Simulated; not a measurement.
# Band structure of HfSeS

A single layer of HfSeS with a hexagonal cell, 3.0 Å from its lowest to its highest nuclei; a = 3.681 Å in the plane. The bands below were taken from a PBE calculation by the program (a plane-wave cutoff of 420 eV and 6 × 6 × 1 k-points). Dots are the computed points. Zero is the top of the valence band.

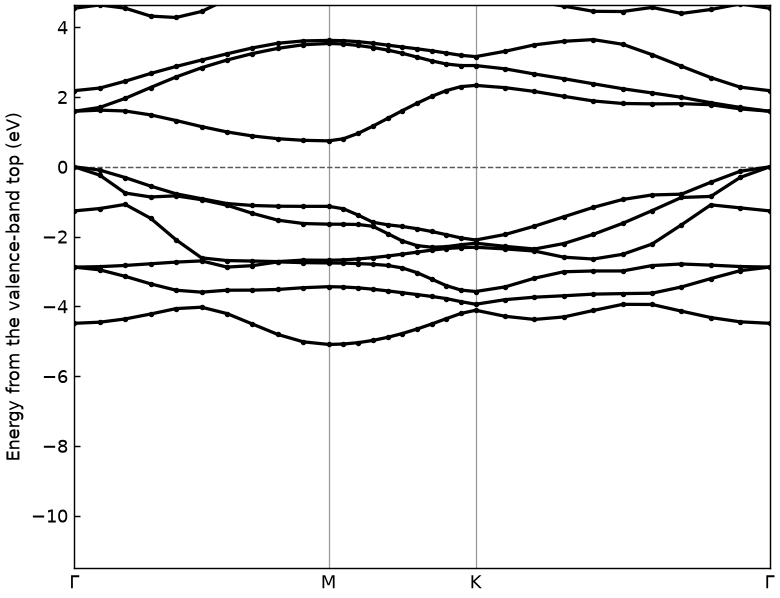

Along this path the valence-band top lies at Γ and the conduction-band bottom at M. The gap between them is 0.74 eV and indirect; the smallest vertical gap is 1.59 eV, at Γ. The uppermost set of filled bands, six in number, spans 5.1 eV on these lines. Spin–orbit coupling is left out.

| point | highest filled (eV) | lowest empty (eV) | difference (eV) |
| --- | --- | --- | --- |
| Γ | 0.00 | 1.59 | 1.59 |
| M | −1.13 | 0.74 | 1.88 |
| K | −2.10 | 2.33 | 4.43 |

Run time: 6 s on 4 threads of Arm Neoverse V1, shared host (SCF and bands, PBE, HfSeS, 3 atoms, k-mesh 6×6×1, cutoff 420 eV).
